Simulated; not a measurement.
# Mo(110) / 4.5 Å / 2 layers Ta(110) / 4.5 Å / Mo(110) under bias

Does scattering inside the middle film matter for Mo(110) / 4.5 Å / 2 layers Ta(110) / 4.5 Å / Mo(110)?

Main program and level: unnamed code; plane-wave DFT, PBE, PAW files; density and current solved under bias between two reservoirs (Landauer), atoms on ideal sites.

## Step 1: Starting point

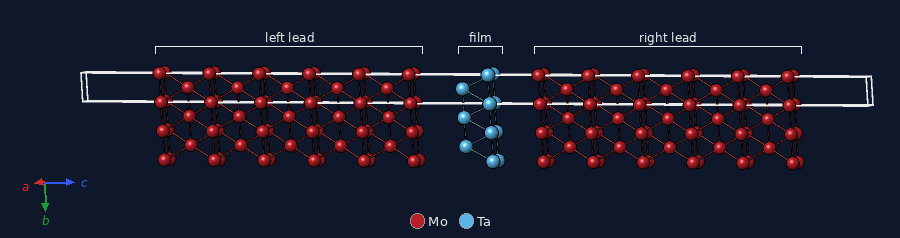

The cell as given, from the side, with the c axis across the page (molybdenum red, tantalum blue). 1×3×1 cells are drawn. Some periodic images of atoms are drawn too.

The cell holds 24 atoms: 22 Mo and 2 Ta. Its edges and angles: a = 2.725 Å, b = 2.725 Å, c = 70.077 Å, α = 90.0°, β = 90.0°, γ = 109.5°. It derives from Mo and Ta. Regions: left lead, 11 atoms (11 Mo); right lead, 11 atoms (11 Mo); film, 2 atoms (2 Ta). Vacuum lies along c.

## Step 2: With a voltage probe of 50 meV

The density is solved on a 8×8 mesh with one point along the slab's normal, since vacuum closes the cell; the transmission takes a finer 14×14 mesh, because tunnelling weighs small parts of the zone. The current is taken at 300 K, and the energy step of 0.036 eV resolves that Fermi function; the density is filled with the wider smearing of 0.1 eV, which the coarser mesh needs. The outer part of each lead acts as a reservoir. The middle film gets a voltage probe: a level width of 0.05 eV and a Fermi level of its own, at which no net current enters it.

The input, input.yaml:

```yaml
crystal:
  lattice:
    - [1.5735, -2.2252650404, 0.0]
    - [1.5735, 2.2252650404, 0.0]
    - [0.0, 0.0, 70.077139145]
  atoms:
    - { symbol: Mo, position: [0.0, 0.0, 0.0998899225] }
    - { symbol: Mo, position: [0.5, 0.5, 0.13164443] }
    - { symbol: Mo, position: [0.0, 0.0, 0.1633989375] }
    - { symbol: Mo, position: [0.5, 0.5, 0.195153445] }
    - { symbol: Mo, position: [0.0, 0.0, 0.2269079525] }
    - { symbol: Mo, position: [0.5, 0.5, 0.25866246] }
    - { symbol: Mo, position: [0.0, 0.0, 0.2904169675] }
    - { symbol: Mo, position: [0.5, 0.5, 0.322171475] }
    - { symbol: Mo, position: [0.0, 0.0, 0.3539259825] }
    - { symbol: Mo, position: [0.5, 0.5, 0.38568049] }
    - { symbol: Mo, position: [0.0, 0.0, 0.4174349975] }
    - { symbol: Ta, position: [0.5, 0.5, 0.4816499477] }
    - { symbol: Ta, position: [0.0, 0.0, 0.5183500523] }
    - { symbol: Mo, position: [0.0, 0.0, 0.5825650025] }
    - { symbol: Mo, position: [0.5, 0.5, 0.61431951] }
    - { symbol: Mo, position: [0.0, 0.0, 0.6460740175] }
    - { symbol: Mo, position: [0.5, 0.5, 0.677828525] }
    - { symbol: Mo, position: [0.0, 0.0, 0.7095830325] }
    - { symbol: Mo, position: [0.5, 0.5, 0.74133754] }
    - { symbol: Mo, position: [0.0, 0.0, 0.7730920475] }
    - { symbol: Mo, position: [0.5, 0.5, 0.804846555] }
    - { symbol: Mo, position: [0.0, 0.0, 0.8366010625] }
    - { symbol: Mo, position: [0.5, 0.5, 0.86835557] }
    - { symbol: Mo, position: [0.0, 0.0, 0.9001100775] }
kpoints:
  mp_grid: { grid: [8, 8, 1] }
hamiltonian:
  xc: pbe
scf:
  occupations: { method: fermi_dirac, width: 0.1 }
  max_iter: 80
output:
  current_voltage:
    leads: [[4, 6], [17, 19]]
    bias: [0.5]
    kmesh: [14, 14]
    de: 0.036
    electrode_ends: [10, 13]
    voltage_probe: { sites: [11, 12], broadening: 0.05 }
  write_potential: true
  write_density: true
  volumetric_format: npy
```

The run is started by

```console
$ dft run input.yaml --threads 4 --pin off --max-ram 15360MiB --backend cpu --events-out ev --progress --plain --runs-dir out
```

Numbers of over 12 decimals in the logs are rounded to 6 here.

What it wrote:

```text
Engine: dft, aarch64-unknown-linux-gnu
Pseudopotentials: kind: paw
Pseudopotential: Mo, paw, valence charge 14, recommended cutoff 420 eV (normal), Mo.paw
Pseudopotential: Ta, paw, valence charge 13, recommended cutoff 420 eV (normal), Ta.paw
Functional definition: PBE
  parameter kappa = 0.804
  parameter beta = 0.066725
  exchange = pbe_x(kappa = kappa, mu = beta*pi^2/3)
  correlation = pbe_c(beta = beta)
Crystal: 24 atoms, lattice volume = 490.744 Å³
Basis set: ecut = 420 eV, 9749 PW (Γ)
Bands: 201, of which v1, the nominal top of the filled ones, is band 167 counted from 1 (166 counted from 0)
Symmetry: 4 space group operations
Space group: Cmm2 (ITA 35), of the structure as read, at distance tolerance 7.9e-5 Å
k-points: 21 of 64
Non-local potential: Mo, projectors of the file, l = 0: 3, l = 1: 2, l = 2: 2, l = 3: 1
Non-local potential: Ta, projectors of the file, l = 0: 3, l = 1: 2, l = 2: 2, l = 3: 1
PAW form: soft (Blöchl's): semilocal exchange-correlation on the pseudo side does not see the compensation charge
PAW one-centre angular grid: Mo, 590 points (default); XC on 64 Gauss nodes
PAW one-centre angular grid: Ta, 590 points (default); XC on 64 Gauss nodes
Initial density: superposition of atomic densities (neutral atoms: chi_scale 0, normalization atom), corrected by the library's trained network
Initial wavefunctions: pseudopotential atomic-orbital guess
Functional: x = pbe(κ = 0.804, μ = 0.219515), c = pbe(β = 0.066725)
SCF iter   1: F=—  HF=-128890.402667 eV  |F-HF|=—  |Δ(HF+E_count)|=         —  Δρ=6.68e-3  dr2=4.23e1  ethr=1.77e-3  ⟨swp⟩=7.4  Hψ=18384  notcnv=0  defer=2
preconditioner: auto → LDOS  [metal: Δε(μ)=0.003 eV  Ē_g=4.108 eV  σ=0.100 eV  W_gap=0.01  n_scr=124 (ndim 8)  ℏωp=20.0 eV  f_vac=0.176  D(μ)=18.54/eV (n_scr^D=142)  β→1.0]
SCF iter   2: F=—  HF=-128890.306053 eV  |F-HF|=—  |Δ(HF+E_count)|=   9.66e-2  Δρ=2.22e-3  dr2=7.22e-1  ethr=1.77e-3  ⟨swp⟩=1.8  Hψ=5082  notcnv=0
SCF iter   3: F=—  HF=-128890.293257 eV  |F-HF|=—  |Δ(HF+E_count)|=   1.28e-2  Δρ=7.33e-4  dr2=2.84e-2  ethr=2.16e-4  ⟨swp⟩=2.0  Hψ=5421  notcnv=0
SCF iter   4: F=—  HF=-128890.291428 eV  |F-HF|=—  |Δ(HF+E_count)|=   1.83e-3  Δρ=1.54e-4  dr2=5.87e-4  ethr=8.50e-6  ⟨swp⟩=2.9  Hψ=6405  notcnv=0
SCF iter   5: F=—  HF=-128890.291455 eV  |F-HF|=—  |Δ(HF+E_count)|=   2.76e-5  Δρ=5.87e-5  dr2=5.38e-5  ethr=1.76e-7  ⟨swp⟩=3.0  Hψ=6451  notcnv=0
SCF iter   6: F=—  HF=-128890.291924 eV  |F-HF|=—  |Δ(HF+E_count)|=   4.69e-4  Δρ=2.10e-5  dr2=1.36e-5  ethr=1.61e-8  ⟨swp⟩=2.5  Hψ=6332  notcnv=0
SCF iter   7: F=—  HF=-128890.291924 eV  |F-HF|=—  |Δ(HF+E_count)|=   1.19e-7  Δρ=8.84e-6  dr2=1.95e-6  ethr=4.08e-9  ⟨swp⟩=2.5  Hψ=6299  notcnv=0
SCF iter   8: F=—  HF=-128890.291924 eV  |F-HF|=—  |Δ(HF+E_count)|=   9.35e-8  Δρ=2.43e-6  dr2=1.12e-7  ethr=5.83e-10  ⟨swp⟩=3.2  Hψ=7623  notcnv=0
SCF iter   9: F=-128890.291924 eV  HF=-128890.291924 eV  |F-HF|=5.33e-9  |Δ(HF+E_count)|=   3.96e-9  Δρ=9.47e-7  dr2=1.44e-8  ethr=2.99e-11  ⟨swp⟩=7.5  Hψ=11688  notcnv=0
SCF 1 converged in 9 iterations: F = -128890.291924 eV  dr2 = 1.44e-8
  greatest PAW one-centre occupation: 0.999 electrons in one spin orbital (limit 2), on the Ta atom at site 12 (counted from 0), in its partial waves of l = 0
bias +0 V, iteration  1: dr2 1.76e-2 eV, mean Fermi level 15.2013 eV
bias +0 V, iteration  2: dr2 1.01e-3 eV, mean Fermi level 15.2021 eV
bias +0 V, iteration  3: dr2 1.49e-4 eV, mean Fermi level 15.2028 eV
bias +0 V, iteration  4: dr2 5.44e-6 eV, mean Fermi level 15.2030 eV
bias +0 V, iteration  5: dr2 8.12e-7 eV, mean Fermi level 15.2031 eV
bias +0 V, iteration  6: dr2 5.34e-8 eV, mean Fermi level 15.2031 eV
transmission: 291 of 2907 steps passed
transmission: 582 of 2907 steps passed
[...]
transmission: 2907 of 2907 steps passed
bias +0.5 V, iteration  1: dr2 3.14e2 eV, mean Fermi level 15.1807 eV
bias +0.5 V, iteration  2: dr2 5.15e1 eV, mean Fermi level 15.2000 eV
bias +0.5 V, iteration  3: dr2 5.80e-1 eV, mean Fermi level 15.2049 eV
bias +0.5 V, iteration  4: dr2 5.44e-2 eV, mean Fermi level 15.2055 eV
bias +0.5 V, iteration  5: dr2 1.20e-3 eV, mean Fermi level 15.2050 eV
bias +0.5 V, iteration  6: dr2 2.98e-4 eV, mean Fermi level 15.2050 eV
bias +0.5 V, iteration  7: dr2 2.98e-5 eV, mean Fermi level 15.2049 eV
bias +0.5 V, iteration  8: dr2 3.87e-6 eV, mean Fermi level 15.2049 eV
bias +0.5 V, iteration  9: dr2 2.82e-7 eV, mean Fermi level 15.2049 eV
bias +0.5 V, iteration 10: dr2 7.06e-8 eV, mean Fermi level 15.2049 eV
transmission: 291 of 2907 steps passed
transmission: 582 of 2907 steps passed
[...]
transmission: 2907 of 2907 steps passed
bias +0.5 V, iteration  1: dr2 9.35e-1 eV, mean Fermi level 15.2127 eV
bias +0.5 V, iteration  2: dr2 2.89e-2 eV, mean Fermi level 15.2131 eV
bias +0.5 V, iteration  3: dr2 3.81e-3 eV, mean Fermi level 15.2128 eV
bias +0.5 V, iteration  4: dr2 7.20e-5 eV, mean Fermi level 15.2128 eV
bias +0.5 V, iteration  5: dr2 2.54e-6 eV, mean Fermi level 15.2128 eV
bias +0.5 V, iteration  6: dr2 7.52e-7 eV, mean Fermi level 15.2128 eV
bias +0.5 V, iteration  7: dr2 8.42e-8 eV, mean Fermi level 15.2128 eV
transmission: 291 of 2907 steps passed
transmission: 582 of 2907 steps passed
[...]
transmission: 2907 of 2907 steps passed
bias +0.5 V, iteration  1: dr2 3.12e-1 eV, mean Fermi level 15.2083 eV
bias +0.5 V, iteration  2: dr2 2.01e-2 eV, mean Fermi level 15.2082 eV
bias +0.5 V, iteration  3: dr2 2.38e-3 eV, mean Fermi level 15.2085 eV
bias +0.5 V, iteration  4: dr2 1.55e-5 eV, mean Fermi level 15.2085 eV
bias +0.5 V, iteration  5: dr2 5.59e-7 eV, mean Fermi level 15.2084 eV
bias +0.5 V, iteration  6: dr2 1.04e-7 eV, mean Fermi level 15.2084 eV
bias +0.5 V, iteration  7: dr2 1.09e-8 eV, mean Fermi level 15.2084 eV
transmission: 291 of 2907 steps passed
transmission: 582 of 2907 steps passed
[...]
transmission: 2907 of 2907 steps passed
WARN: The output density's exchange-correlation potential varies sharply where the density is thin. Do not read a vacuum level from v_tot or v_xc, or from such a field of the output density. On a cell that repeats whose density bears no net charge and no dipole along the vacuum's axis use v_es (v_loc + v_h of the components); under efield.dipole_correction with no amplitude use v_es + v_field, which holds any externa [...]
SCF converged after 9 iterations
Free energy (F): -128890.291924 eV
Harris-Foulkes:  -128890.291924 eV  (|F-HF|=5.33e-9)
Internal energy: -128889.673242 eV  (E = F + TS)
E sigma→0 (E₀):  -128889.982583 eV
Entropy (-TS):   -0.618682 eV (-25.778 meV/atom)
Fermi energy:    15.201765 eV
--- Per-component energies (eV) ---
  E_band       = -3306.355654
  E_kinetic    = 10420.663013
  E_local      = -362861.424223  (includes V_loc(G=0)·N_el)
  E_nonlocal   = 3173.267120
  E_hartree    = 177394.898915
  E_xc         = -4466.225975
  E_vxc        = -5436.222934  (∫ρ·V_xc dr)
  E_paw        = -87220.886018  (= ΣΔE_a)
  E_vpaw       = -3392.457402  (= ΣTr[D̂ρ^β])
  E_aug_tail   = 0.001214  (compensation charges beyond the density's cutoff)
  E_ewald      = 134670.032713
  E_smearing   = -0.618682  (= −TS)
  E_closure    = -0.000000  (closes the sum)
  Σ components = -128890.291924   (vs F -128890.291924, Δ=0.00e0)
--- Band table (eV; the first three rows and the last of 21) ---
  k-point 0: bands = [... 163 lower, 14.3800, 14.4133, 14.5426, 14.5434, 14.7471, 14.8679, 15.0614, 15.0623, ... 30 higher]
  k-point 1: bands = [... 163 lower, 14.3174, 14.4884, 14.5334, 14.6464, 14.6544, 14.6860, 14.8799, 14.9219, ... 30 higher]
  k-point 2: bands = [... 163 lower, 13.9323, 13.9323, 14.2165, 14.4926, 14.5634, 15.6208, 15.6766, 15.6767, ... 30 higher]
  k-point 20: bands = [... 163 lower, 16.0033, 16.0041, 16.2109, 16.2170, 16.4526, 16.4535, 16.4742, 16.4748, ... 30 higher]
--- Current–voltage curve ---
  leads      : [4, 6] from 7.00 to 29.25 and [17, 19] from 40.82 to 63.08 Å, reservoirs outside 21.16 and 48.92
  electrodes : end at 29.25 and 40.82 Å
  density    : 382 bands, filled at a thermal energy of 1.000e-1 eV; current at 300 K
  bias (V)   current (A)   every other point   every other energy   edges, levels   drop (V)   electrons moved   misfit (meV)   iterations
        +0      0.0000e0            0.0000e0             0.0000e0        0.0000e0     +0.000            0.00e0           63.7   6
      +0.5     3.6297e-6           4.6023e-6            3.6246e-6       9.5586e-8     +0.436           1.31e-3           86.0   24
  At 0 V the conductance is 6.5557e-6 S, 9.3614e13 S/m².
```

Run time: 27 min. Hardware: 4 threads of Arm Neoverse V1, shared host; peak memory 6 GiB.

This step gave:

* free energy: -128890.2919 eV
* energy at zero smearing: -128889.9826 eV
* Fermi energy: 15.20 eV
* conductance at 0 V: 9.36e13 S/m²
* conductance at 0 V per cell: 0.08461 G₀
* current at 0.5 V: 3.63e-6 A
* voltage drop at 0.5 V: 0.4356 V
* cell area: 7.003 Å²
* I/V at the lowest positive bias, per cell: 0.09369 G₀

Cell area 7.003 Å². The current through one cell, I by bias:

```csv
bias (V),"current through one cell, I (μA)"
0.000,0
0.500,3.63
```

Curves for up to five of the biases; the window between the two Fermi levels is ±V/2. The transmission per spin, zone mean by energy, zero at the mean Fermi level; read off at these points:

```csv
energy (eV),0 V,0.5 V
-0.540,-,0.0535
-0.432,-,0.0476
-0.288,0.0700,0.0670
-0.216,0.0822,0.0605
-0.180,0.0673,0.0548
-0.072,0.0524,0.0533
0.000,0.0551,0.0497
0.072,0.0776,0.0572
0.180,0.124,0.0714
0.288,0.154,0.106
0.432,-,0.146
0.540,-,0.149
```

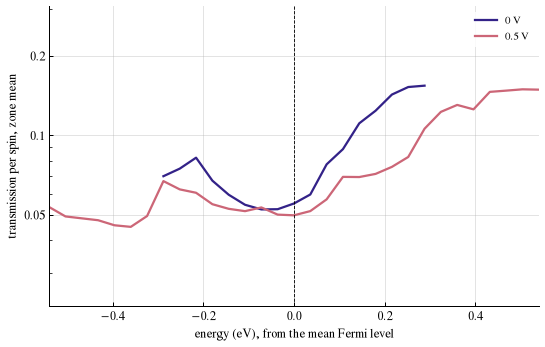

Transmission per spin, zone mean against energy.

Table of open channels of the leads at 0 V, zone mean by energy, zero at the Fermi level:

```csv
energy (eV),channels left,channels right
-0.288,1.10,1.10
-0.252,1.06,1.06
-0.216,1.06,1.06
-0.180,1.06,1.06
-0.144,1.06,1.06
-0.108,1,1
-0.072,1,1
-0.036,1,1
0.000,1.02,1.02
0.036,1.03,1.03
0.072,1.03,1.03
0.108,1.09,1.09
0.144,1.17,1.17
0.180,1.23,1.23
0.216,1.26,1.30
0.252,1.32,1.32
0.288,1.30,1.30
```

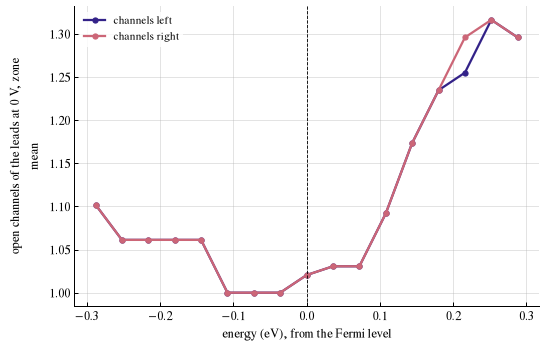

Open channels of the leads at 0 V, zone mean against energy.

The Hartree potential energy less that at 0 V, planar mean, 0.5 V by z:

```csv
z (Å),"Hartree potential energy less that at 0 V, planar mean, 0.5 V (eV)"
5,0.243
10,0.255
15,0.247
20,0.228
25,0.204
30,0.170
35,-0.0284
40,-0.149
45,-0.189
50,-0.218
55,-0.236
60,-0.244
65,-0.237
70,-5.9e-4
```

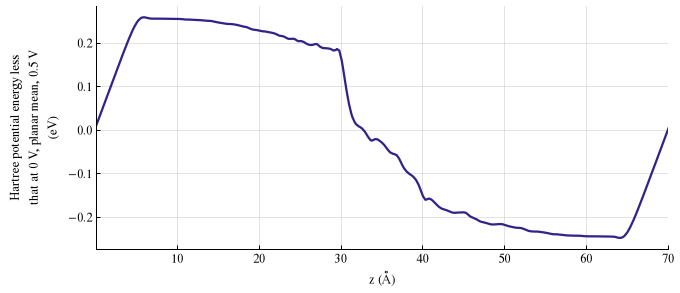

Hartree potential energy less that at 0 V, planar mean, 0.5 V, plotted against z.

The biased cycles converged, and the potential of a lead differs from one period to the next by at most 86 meV, more than the few hundredths of an eV wanted.

By hand: at 0.5 V the transmission averages 0.0591 per spin between −V/2 and V/2, so I ≈ G0 T V = 7.748×10⁻⁵ S × 0.0591 × 0.5 V = 2.3e-6 A, against 3.6e-6 A from the program's sum. The listed transmission is the coherent part alone; the rest of the current passes by way of the voltage probe.

(Continued in part 2 of 2.)

[Logs are printed without paths, hosts, clocks, repeated set-up lines and the standing remarks that a program may print on its own settings, such as how far it seeks lower states.]

[Hosts, paths, dates, database ids (printed as entryN), source tags and the programs' standing remarks are cut or masked in the printed files.]
